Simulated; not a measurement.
Run report: Lu, geometry relaxation (part 1 of 2)

- system: Lu (I4₁/amd, 2 atoms in the cell)
- method: DFT, PBE, PAW with the program's default frozen-core files, scalar-relativistic, no spin polarisation

Its volume is 0.43 times that of the source entry. It belongs to a series of runs on one base structure; here: shape and atoms relaxed at 0.43 of the volume. Figures and captions count atoms from 1; the log counts them from 0 in places.

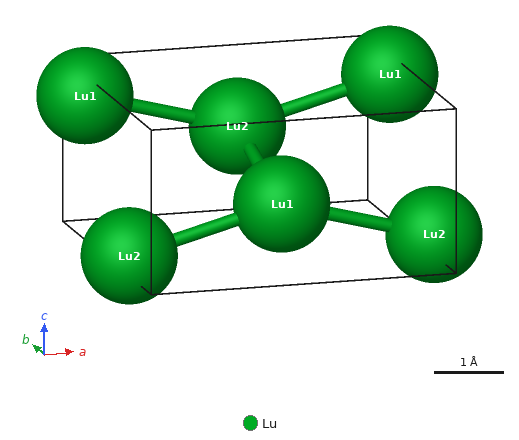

Fig. 1: The input geometry (ball-and-stick view of the cell 2 times as large as that of the calculation, set on its symmetry axes, seen slightly off an axis; atoms are numbered from 1 in the order of the input). An atom can appear more than once, as a periodic image. Near neighbours in the periodic cell (some may lie outside the picture): Lu has 6 Lu at 2.39 to 2.46 Å.

## Key numbers

| quantity | value |
| --- | --- |
| outcome | converged |
| space group (tolerance 0.01 Å) | I4₁/amd (141) |
| electrons treated | 50 |
| free energy | −29456.2743 eV |
| Fermi energy | 31.798 eV |
| pressure | 143.04 GPa |
| final volume | 26.20 Å³ |
| largest force (length of the vector) at the end | under 0.001 eV/Å |
| final cell | a = 3.428 Å, b = 3.428 Å, c = 3.428 Å, α = 98.31°, β = 98.31°, γ = 135.30° |
| hardware | 1 thread of Intel Xeon (Granite Rapids), 32 GiB of memory available, shared host |
| wall time | 46 s |
| peak memory | 0.54 GiB |

## Notes

The cell is under a pressure of 143 GPa at this level, so it is not at its equilibrium volume.

## Input file
```yaml
crystal:
  lattice:
    - [-2.3058842255, 2.3058842255, 1.2318483707]
    - [2.3058842255, -2.3058842255, 1.2318483707]
    - [2.3058842255, 2.3058842255, -1.2318483707]
  atoms:
    - { symbol: Lu, position: [-0.375, -0.125, -0.25] }
    - { symbol: Lu, position: [0.375, 0.125, 0.25] }
kpoints:
  mp_grid: { grid: [15, 15, 15] }
scf:
  occupations: { method: fermi_dirac, width: 0.05 }
hamiltonian:
  xc: pbe
  pseudopotentials: { kind: paw }
output:
  forces: true
  stress: true
relax:
  f_tol: 0.005
  max_steps: 30
  cell: { stress_tol: 0.68, fix: [volume] }
```

Launched with:
```bash
dft run input.yaml --threads 1 --pin off --max-ram 2048MiB --backend cpu --events-out ev --progress --plain --runs-dir out
```

## The program's output
```
band count auto-derived: 31 (N_el = 50.0; filled up to band 25; 30 by the electrons, moments and atoms)
Engine: dft, x86_64-unknown-linux-gnu
Pseudopotentials: kind: paw
Pseudopotential: Lu, paw, valence charge 25, recommended cutoff 420 eV (normal), Lu.paw
Functional definition: PBE
  parameter kappa = 0.804
  parameter beta = 0.06672455060314922
  exchange = pbe_x(kappa = kappa, mu = beta*pi^2/3)
  correlation = pbe_c(beta = beta)
Crystal: 2 atoms, lattice volume = 26.199 Å³
Basis set: ecut = 420 eV, 509 PW (Γ), exchange–correlation on 48×48×48 points (8 copies of the dense FFT grid, shifted against one another)
Bands: 31, of which v1, the nominal top of the filled ones, is band 25 counted from 1 (24 counted from 0)
Symmetry: 16 space group operations
Space group: I41/amd (ITA 141), of the structure as read, at distance tolerance 3.0e-5 Å
k-points: 288 of 3375
Non-local potential: Lu, projectors of the file, l = 0: 3, l = 1: 2, l = 2: 2, l = 3: 3
PAW form: soft (Blöchl's): semilocal exchange-correlation on the pseudo side does not see the compensation charge
PAW one-centre angular grid: Lu, 590 points (default); XC on 64 Gauss nodes
Initial density: superposition of atomic densities (neutral atoms: chi_scale 0, normalization atom), corrected by the library's trained network
Initial wavefunctions: pseudopotential atomic-orbital guess
Functional: x = pbe(κ = 0.804, μ = 0.2195149727645171), c = pbe(β = 0.06672455060314922)
SCF iter   1: F=—  HF=-29456.129285 eV  |F-HF|=—  |Δ(HF+E_count)|=         —  Δρ=1.99e-2  dr2=4.93e-2  ethr=1.77e-3  ⟨swp⟩=16.2  Hψ=72608  notcnv=0  defer=68
preconditioner: auto → Kerker (q_TF=auto, 3.039 Å⁻¹)  [metal: Δε(μ)=0.001 eV  Ē_g=14.953 eV  σ=0.050 eV  W_gap=0.00  n_scr=16 (ndim 8)  ℏωp=49.2 eV  f_vac=0.000  D(μ)=1.83/eV (n_scr^D=16)]
SCF iter   2: F=—  HF=-29456.133666 eV  |F-HF|=—  |Δ(HF+E_count)|=   4.38e-3  Δρ=1.21e-2  dr2=1.75e-2  ethr=9.86e-5  ⟨swp⟩=4.4  Hψ=30117  notcnv=0  defer=235
SCF iter   3: F=—  HF=-29456.140320 eV  |F-HF|=—  |Δ(HF+E_count)|=   6.65e-3  Δρ=5.27e-3  dr2=4.14e-3  ethr=3.51e-5  ⟨swp⟩=4.1  Hψ=25147  notcnv=0  defer=227
SCF iter   4: F=—  HF=-29456.135083 eV  |F-HF|=—  |Δ(HF+E_count)|=   5.24e-3  Δρ=2.09e-3  dr2=6.44e-4  ethr=8.28e-6  ⟨swp⟩=3.5  Hψ=26741  notcnv=0  defer=223
SCF iter   5: F=—  HF=-29456.135186 eV  |F-HF|=—  |Δ(HF+E_count)|=   1.04e-4  Δρ=7.46e-4  dr2=6.89e-5  ethr=1.29e-6  ⟨swp⟩=3.7  Hψ=24961  notcnv=0  defer=235
SCF iter   6: F=—  HF=-29456.135158 eV  |F-HF|=—  |Δ(HF+E_count)|=   2.82e-5  Δρ=3.19e-4  dr2=8.83e-6  ethr=1.38e-7  ⟨swp⟩=4.1  Hψ=25689  notcnv=0  defer=235
SCF iter   7: F=—  HF=-29456.135165 eV  |F-HF|=—  |Δ(HF+E_count)|=   6.95e-6  Δρ=5.91e-5  dr2=3.40e-7  ethr=1.77e-8  ⟨swp⟩=4.4  Hψ=26945  notcnv=4  defer=235
SCF iter   8: F=-29456.135165 eV  HF=-29456.135165 eV  |F-HF|=1.02e-7  |Δ(HF+E_count)|=   3.49e-7  Δρ=3.02e-5  dr2=5.93e-8  ethr=1.00e-12  ⟨swp⟩=22.8  Hψ=166995  notcnv=4
SCF 1 converged in 8 iterations: F = -29456.135165 eV  dr2 = 5.93e-8
  Residual-converged pass: ⟨swp⟩=1.0  Hψ=10141  notcnv=0  max |occ|·‖R‖ = 6.1e-6 eV (tolerance 6.7e-6 eV)  dr2=5.93e-8  dr2_onsite=9.33e-8  max |Δocc| = 3.9e-13
  greatest PAW one-centre occupation: 0.999 electrons in one spin orbital (limit 2), on the Lu atom at site 1 (counted from 0), in its partial waves of l = 0
relax step   1: F+E_penalty+E_count = -29456.13516535 eV  Δ(F+E_penalty+E_count) = +0.000e0 eV  max|allowed force component| = 4.857e-17 eV/Å  Δτ_max = 0.0000 Å  P = +145.045 GPa  Ω = 26.199 Å³  fix = [volume]  reactions: volume +145.045 GPa  (8 SCF iters, dr2 threshold 1.00e-7 eV, accepted)
Initial density: handed on by an earlier stage of this run
Initial wavefunctions: those handed on with the density
iter 1 solved again at ethr=6.93e-6 eV; its pass at ethr=3.10e-3 eV (dr2=3.47e-3 eV) is discarded
SCF iter   1: F=—  HF=-29456.242009 eV  |F-HF|=—  |Δ(HF+E_count)|=         —  Δρ=4.33e-3  dr2=3.27e-3  ethr=6.93e-6  ⟨swp⟩=3.8  Hψ=83269  notcnv=0
preconditioner: auto → Kerker (q_TF=auto, 3.039 Å⁻¹)  [metal: Δε(μ)=0.010 eV  Ē_g=15.059 eV  σ=0.050 eV  W_gap=0.05  n_scr=16 (ndim 8)  ℏωp=49.2 eV  f_vac=0.000  D(μ)=1.75/eV (n_scr^D=16)]
SCF iter   2: F=—  HF=-29456.241477 eV  |F-HF|=—  |Δ(HF+E_count)|=   5.31e-4  Δρ=2.75e-3  dr2=1.48e-3  ethr=6.55e-6  ⟨swp⟩=1.0  Hψ=8976  notcnv=0
SCF iter   3: F=—  HF=-29456.241480 eV  |F-HF|=—  |Δ(HF+E_count)|=   2.53e-6  Δρ=1.31e-3  dr2=2.76e-4  ethr=2.95e-6  ⟨swp⟩=3.5  Hψ=23198  notcnv=0
SCF iter   4: F=—  HF=-29456.241058 eV  |F-HF|=—  |Δ(HF+E_count)|=   4.22e-4  Δρ=3.16e-4  dr2=9.91e-6  ethr=5.53e-7  ⟨swp⟩=3.5  Hψ=25380  notcnv=0
SCF iter   5: F=—  HF=-29456.241064 eV  |F-HF|=—  |Δ(HF+E_count)|=   5.72e-6  Δρ=1.22e-4  dr2=2.39e-6  ethr=1.98e-8  ⟨swp⟩=3.4  Hψ=20739  notcnv=0
SCF iter   6: F=-29456.241064 eV  HF=-29456.241064 eV  |F-HF|=4.74e-8  |Δ(HF+E_count)|=   9.66e-8  Δρ=3.42e-5  dr2=1.15e-7  ethr=4.00e-10  ⟨swp⟩=7.1  Hψ=66825  notcnv=0
SCF 2 converged in 6 iterations: F = -29456.241064 eV  dr2 = 1.15e-7
relax step   2: F+E_penalty+E_count = -29456.24106397 eV  Δ(F+E_penalty+E_count) = -1.059e-1 eV  max|allowed force component| = 6.939e-18 eV/Å  Δτ_max = 0.0000 Å  P = +143.851 GPa  Ω = 26.199 Å³  energy of the carried Pulay correction = -1.288e-4 eV  fix = [volume]  reactions: volume +143.851 GPa  (6 SCF iters, dr2 threshold 2.00e-7 eV, accepted)
Basis set: ecut = 420 eV, 517 PW (Γ), exchange–correlation on 48×48×48 points (8 copies of the dense FFT grid, shifted against one another)
iter 1 solved again at ethr=9.42e-6 eV; its pass at ethr=3.10e-3 eV (dr2=4.71e-3 eV) is discarded
SCF iter   1: F=—  HF=-29456.268839 eV  |F-HF|=—  |Δ(HF+E_count)|=         —  Δρ=4.86e-3  dr2=4.58e-3  ethr=9.42e-6  ⟨swp⟩=3.9  Hψ=91240  notcnv=0
preconditioner: auto → Kerker (q_TF=auto, 3.039 Å⁻¹)  [metal: Δε(μ)=0.004 eV  Ē_g=15.119 eV  σ=0.050 eV  W_gap=0.02  n_scr=16 (ndim 8)  ℏωp=49.2 eV  f_vac=0.000  D(μ)=1.38/eV (n_scr^D=16)]
SCF iter   2: F=—  HF=-29456.267935 eV  |F-HF|=—  |Δ(HF+E_count)|=   9.04e-4  Δρ=3.10e-3  dr2=2.13e-3  ethr=9.17e-6  ⟨swp⟩=1.2  Hψ=9366  notcnv=0
SCF iter   3: F=—  HF=-29456.267613 eV  |F-HF|=—  |Δ(HF+E_count)|=   3.22e-4  Δρ=1.31e-3  dr2=2.85e-4  ethr=4.27e-6  ⟨swp⟩=3.7  Hψ=25187  notcnv=0
SCF iter   4: F=—  HF=-29456.267210 eV  |F-HF|=—  |Δ(HF+E_count)|=   4.03e-4  Δρ=3.98e-4  dr2=1.24e-5  ethr=5.70e-7  ⟨swp⟩=4.2  Hψ=27554  notcnv=0
SCF iter   5: F=—  HF=-29456.267217 eV  |F-HF|=—  |Δ(HF+E_count)|=   7.34e-6  Δρ=1.65e-4  dr2=3.85e-6  ethr=2.48e-8  ⟨swp⟩=3.8  Hψ=22980  notcnv=0
SCF iter   6: F=—  HF=-29456.267218 eV  |F-HF|=—  |Δ(HF+E_count)|=   4.36e-7  Δρ=3.71e-5  dr2=2.01e-7  ethr=7.70e-9  ⟨swp⟩=2.2  Hψ=16556  notcnv=0
SCF iter   7: F=-29456.267218 eV  HF=-29456.267218 eV  |F-HF|=6.17e-9  |Δ(HF+E_count)|=   9.14e-8  Δρ=7.97e-6  dr2=8.42e-9  ethr=4.00e-10  ⟨swp⟩=8.4  Hψ=61112  notcnv=0
SCF 3 converged in 7 iterations: F = -29456.267218 eV  dr2 = 8.42e-9
relax step   3: F+E_penalty+E_count = -29456.26721765 eV  Δ(F+E_penalty+E_count) = -2.615e-2 eV  max|allowed force component| = 2.776e-17 eV/Å  Δτ_max = 0.0000 Å  P = +142.774 GPa  Ω = 26.199 Å³  energy of the carried Pulay correction = -2.915e-4 eV  fix = [volume]  reactions: volume +142.774 GPa  (7 SCF iters, dr2 threshold 2.00e-7 eV, accepted)
Basis set: ecut = 420 eV, 533 PW (Γ), exchange–correlation on 48×48×48 points (8 copies of the dense FFT grid, shifted against one another)
iter 1 solved again at ethr=2.25e-6 eV; its pass at ethr=3.10e-3 eV (dr2=1.12e-3 eV) is discarded
SCF iter   1: F=—  HF=-29456.273929 eV  |F-HF|=—  |Δ(HF+E_count)|=         —  Δρ=1.67e-3  dr2=5.63e-4  ethr=2.25e-6  ⟨swp⟩=4.5  Hψ=83360  notcnv=0
preconditioner: auto → Kerker (q_TF=auto, 3.039 Å⁻¹)  [metal: Δε(μ)=0.016 eV  Ē_g=15.086 eV  σ=0.050 eV  W_gap=0.08  n_scr=16 (ndim 8)  ℏωp=49.2 eV  f_vac=0.000  D(μ)=1.51/eV (n_scr^D=16)]
SCF iter   2: F=—  HF=-29456.273820 eV  |F-HF|=—  |Δ(HF+E_count)|=   1.09e-4  Δρ=1.08e-3  dr2=2.68e-4  ethr=1.13e-6  ⟨swp⟩=1.0  Hψ=8966  notcnv=0
SCF iter   3: F=—  HF=-29456.273736 eV  |F-HF|=—  |Δ(HF+E_count)|=   8.43e-5  Δρ=1.75e-4  dr2=2.66e-6  ethr=5.35e-7  ⟨swp⟩=3.1  Hψ=21891  notcnv=0
SCF iter   4: F=—  HF=-29456.273738 eV  |F-HF|=—  |Δ(HF+E_count)|=   2.05e-6  Δρ=1.45e-4  dr2=3.08e-6  ethr=4.00e-10  ⟨swp⟩=10.7  Hψ=75680  notcnv=0
SCF iter   5: F=—  HF=-29456.273735 eV  |F-HF|=—  |Δ(HF+E_count)|=   3.04e-6  Δρ=4.38e-5  dr2=2.13e-7  ethr=5.31e-9  ⟨swp⟩=4.2  Hψ=28384  notcnv=0
SCF iter   6: F=-29456.273735 eV  HF=-29456.273735 eV  |F-HF|=3.06e-8  |Δ(HF+E_count)|=   3.24e-8  Δρ=1.29e-5  dr2=3.60e-8  ethr=4.00e-10  ⟨swp⟩=7.8  Hψ=56994  notcnv=0
SCF 4 converged in 6 iterations: F = -29456.273735 eV  dr2 = 3.60e-8
relax step   4: F+E_penalty+E_count = -29456.27373478 eV  Δ(F+E_penalty+E_count) = -6.517e-3 eV  max|allowed force component| = 1.388e-17 eV/Å  Δτ_max = 0.0000 Å  P = +142.995 GPa  Ω = 26.199 Å³  energy of the carried Pulay correction = -2.383e-4 eV  fix = [volume]  reactions: volume +142.995 GPa  (6 SCF iters, dr2 threshold 2.00e-7 eV, accepted)
Initial wavefunctions: pseudopotential atomic-orbital guess (no wavefunctions were taken with the density)
iter 1 solved again at ethr=7.95e-7 eV; its pass at ethr=3.10e-3 eV (dr2=3.98e-4 eV) is discarded
```
